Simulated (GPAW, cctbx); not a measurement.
# Where the spherical-atom model fails for Mn₃PdN

Mn₃PdN in the cubic space group Pm3̄m; a = 3.939 Å. X-ray intensities were simulated from a density by PBE in GPAW (a 550 eV cutoff and 6 × 6 × 6 k-points), with known thermal motion and noise (60,000 counts for the strongest reflection, and 0.5 % on top), and then refined in cctbx with spherical atoms, as is usual. The goodness of fit tells how far the misfit exceeds the noise, for three ranges of the data; d is the spacing of the reflecting planes.

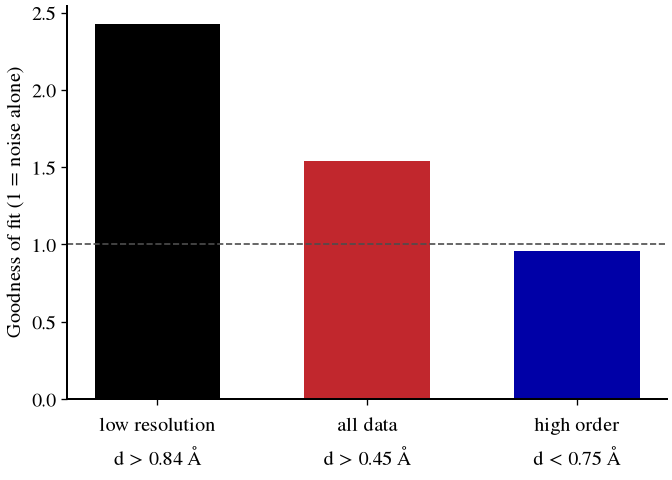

With the low-resolution data alone the goodness of fit is 2.4, with the high-order data 1.0. Electrons moved by bonding scatter mostly to low angles, and spherical atoms can't follow them there. In all three fits the displacement parameters stay within 5 % or three standard uncertainties of the true ones.

```
          data  unique reflections  goodness of fit  R1 (%)
low resolution                  22             2.42    0.35
      all data                 101             1.54    0.33
    high order                  71             0.96    0.26
```

The structure is taken as given: this run doesn't tell whether it is the form that the compound takes at room conditions.

Wall times of the underlying runs (Mn3PdN), on shared hosts:

| program | run | level | atoms | k-mesh | cutoff | hardware | runs | wall time |
| --- | --- | --- | --- | --- | --- | --- | --- | --- |
| GPAW | SCF and density | PBE, spin-polarised | 5 | 6×6×6 | 550 eV | 4 MPI ranks of Intel Xeon Platinum 8581C at 2.10GHz (Emerald Rapids) | 1 | 27 s |
| cctbx | simulated reflections | – | – | – | – | 1 thread of Intel Xeon Platinum 8581C at 2.10GHz (Emerald Rapids) | 1 | 0.23 s |
| cctbx | refinement | – | – | – | – | 1 thread of Intel Xeon Platinum 8581C at 2.10GHz (Emerald Rapids) | 3 | 0.29 to 0.3 s each |

Each time is that of one step. Some steps read the files of earlier runs, which need not all be listed here.
